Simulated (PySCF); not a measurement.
```xyz
21

Pd    0.9597    0.9655   -0.0397
H     2.4555    1.2477    0.2616
H     1.2185    2.4504   -0.4090
S    -1.3905    0.8885   -0.6614
C    -1.9241    2.5755   -1.0022
C    -2.2767    0.5710    0.8797
H    -1.6564    3.2368   -0.1671
H    -3.0066    2.6031   -1.1955
H    -1.3782    2.8997   -1.8973
H    -2.0009    1.3101    1.6447
H    -3.3632    0.5804    0.7093
H    -1.9686   -0.4256    1.2248
S     0.9247   -1.3558    0.6806
C     2.6272   -1.8732    0.9665
C     0.5405   -2.3124   -0.8024
H     3.2494   -1.6408    0.0917
H     2.6661   -2.9466    1.2036
H     2.9905   -1.2903    1.8224
H     1.2440   -2.0723   -1.6117
H     0.5608   -3.3899   -0.5822
H    -0.4715   -2.0219   -1.1165
```

Geometry: PBE0-D3(BJ)/def2-SVP; core potentials replace the inner electrons of Pd.

Computed with CAM-B3LYP/def2-SVPD, SCF density, gas phase, scalar-relativistic core potentials on the heavy atoms in PySCF 2.14.0.

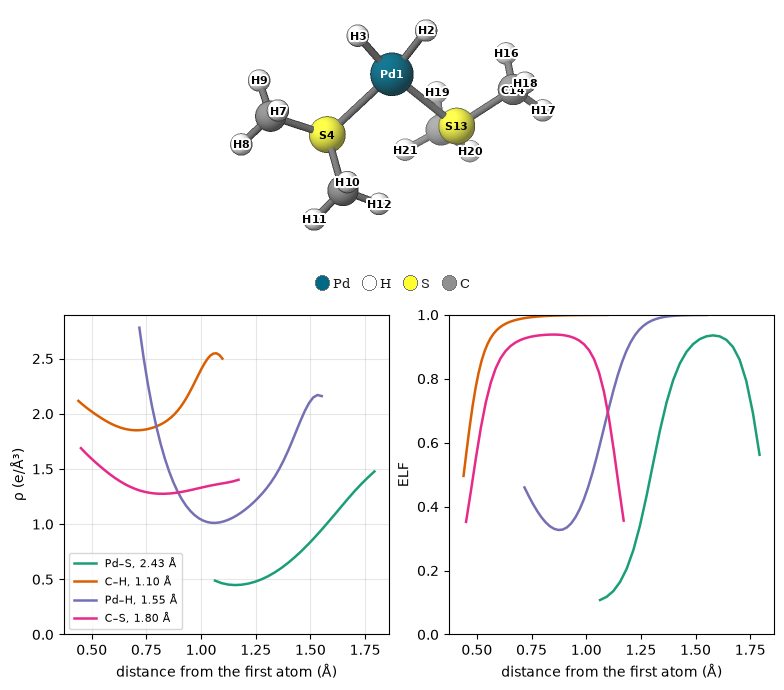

C4H14PdS2 (cis-PdH2(SMe2)2). Electron density and electron localisation function along straight lines between neighbouring atoms. The curves leave out the atomic cores. The structure is drawn too.

Q: Compare the contacts.

A: Pd–S (2.43 Å): the density is about 0.46 e/Å³ at the midpoint; the ELF peaks at about 0.95 in the valence shell of S, 0.9 Å from its nucleus, and is about 0.25 at the midpoint.
C–H (1.10 Å): the density is about 2 e/Å³ at the midpoint; the ELF climbs to about 1 towards the hydrogen, as it does in any bond to H; a covalent bond by its length.
Pd–H (1.55 Å): ρ is about 2.1 e/Å³ halfway; the ELF climbs to about 1 towards the hydrogen.
C–S (1.80 Å): ρ is about 1.3 e/Å³ halfway; the ELF peaks at about 0.95 between the atoms, as expected for a covalent bond.

Cost: the TDDFT CAM-B3LYP/def2-SVPD run behind this (21 atoms in its input) took 4.2 min on one thread (processor not recorded).
